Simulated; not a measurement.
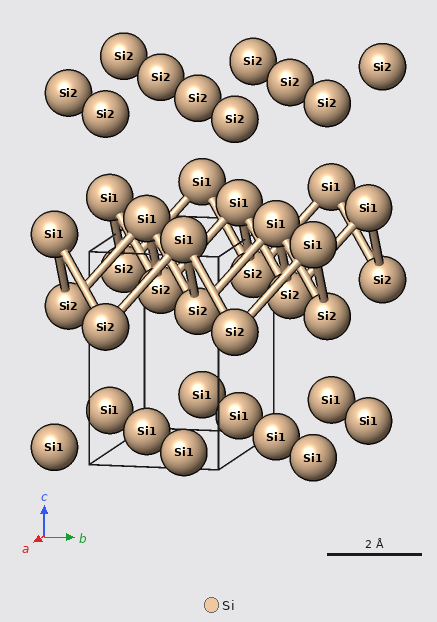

*The input geometry (ball-and-stick view of the cell 2 times as large as that of the calculation, set on its symmetry axes, repeated 2 × 2 × 2, seen slightly off an axis; atoms are numbered from 1 in the order of the input).*

Near neighbours in the crystal (not all of them lie inside the picture): Si has 3 Si at 2.14 to 2.55 Å.

**Single-point calculation, with input and output: Si**

- system: Si (C2/m, 2 atoms in the cell)
- method: DFT, r2SCAN, all-electron LAPW

The structure was built on a prototype by a generator; it need not be a known phase.

### The input
```yaml
crystal:
  lattice:
    - [2.8359687699, 0.0, 0.0]
    - [-1.417984385, 2.4560209991, 0.0]
    - [0.0, 0.0, 4.5942694073]
  atoms:
    - { symbol: Xx, position: [0.2533333333, 0.6266666667, 0.19] }
    - { symbol: Si, position: [0.7466666667, 0.3733333333, 0.81] }
kpoints:
  mp_grid: { grid: [12, 12, 7] }
scf:
  occupations: { method: fermi_dirac, width: 0.05 }
  max_iter: 50
hamiltonian:
  xc: r2scan
  pseudopotentials: { kind: all_electron, lapw: { basis_error: 0.001 } }
output:
  forces: true
  stress: true
  eigenvalues: true
  populations: true
```

Command:
```bash
dft run input.yaml --threads 1 --pin off --max-ram 2048MiB --backend cpu --events-out ev --progress --plain --runs-dir out
```

### What the program printed
```
Error: YAML parse error: error: line 7 column 17: `Xx` is not an element symbol (H … Og, case-exact)
 --> <input>:7:17
  |
5 |     - [0.0, 0.0, 4.5942694073]
6 |   atoms:
7 |     - { symbol: Xx, position: [0.2533333333, 0.6266666667, 0.19] }
  |                 ^ `Xx` is not an element symbol (H … Og, case-exact)
8 |     - { symbol: Si, position: [0.7466666667, 0.3733333333, 0.81] }
9 | kpoints:
  |
```

### Outcome

- outcome: refused by the program
- space group (tolerance 0.01 Å): C2/m (12)
- hardware: 1 thread of Arm Neoverse V2, 24 GiB of memory available, shared host

### Diagnosis

The input was spoiled on purpose: an unknown element (`crystal.atoms[0].symbol`). The program refused the input: “YAML parse error: error: line 7 column 17: `Xx` is not an element symbol (H … Og, case-exact) --> <input>:7:17 | 5 | - [0.0, 0.0, 4.5942694073] 6 | atoms: 7 | - { symbol: Xx, position: [0.2533333333, 0.6266666667, 0.19] } | ^ `Xx` is not an element symbol (H … Og, case-exact) 8 | - { symbol: Si, position: …”

The run behind this (2 atoms in its input) lasted 0.02 s of wall time on one thread of Arm Neoverse V2. The machine was shared, and the program was a development build.
